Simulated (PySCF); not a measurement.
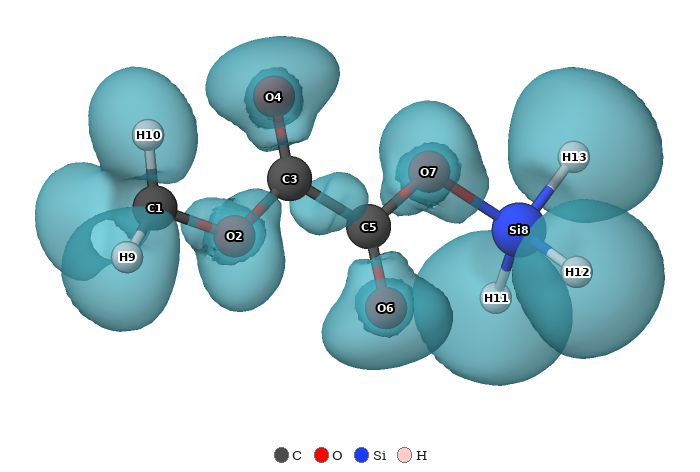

Figure. C3H5O4Si (SMILES [CH2-]OC(=O)C(=O)O[SiH3]) (charge −1). Isosurface of the electron localisation function at 0.75 (cyan), seen at a tilt. Only the valence region is drawn (cores and ρ < 0.01 e/Å³ removed).

Geometry: PBE0-D3(BJ)/ma-def2-SVP.

These are results of DFT single point, gas phase, functional M06-2X in PySCF, not measurements.

Input

```
{"job": {"kind": "sp", "xc": "M06-2X", "basis": "ma-def2-SVP", "grid": 3}, "charge": -1, "multiplicity": 1}
C     -2.951684    -0.619218    -0.393219
O     -1.619426    -0.554828    -0.596148
C     -0.816409    -0.046140     0.328470
O     -1.214603     0.352026     1.429994
C      0.564348    -0.026254    -0.158587
O      0.999756    -0.394406    -1.250535
O      1.454759     0.468500     0.744041
Si     3.038310     0.478859     0.137423
H     -3.435366    -1.305666    -1.090818
H     -3.285719    -0.511304     0.641488
H      3.232128     1.359133    -1.050887
H      3.595843    -0.881057    -0.118390
H      3.808111     1.078673     1.273969
```

Run with:

```sh
OMP_NUM_THREADS=1 python redox_run.py task.json out
```

Describe the localisation domains.

Answer. At this value the surface marks out one region between bonded C–C atoms (shared pairs), three regions around hydrogen nuclei, four regions on O in which the atom's valence shell and bonds are merged and one joined region spread over several atoms (C, H), in which their bonds and any lone pairs are merged.

Values along some short contacts:
C–O (1.23 Å): the ELF peaks at about 0.90 between the atoms: a short, strongly polar bond. C–C (1.46 Å): the ELF peaks at about 0.95 between the atoms; a covalent bond.

Time and hardware: the PySCF run behind this (13 atoms in its input) needed 41 s of wall time on one thread of Arm Neoverse N1, with a peak memory of 0.65 GiB. The host was shared, so the time is rough.
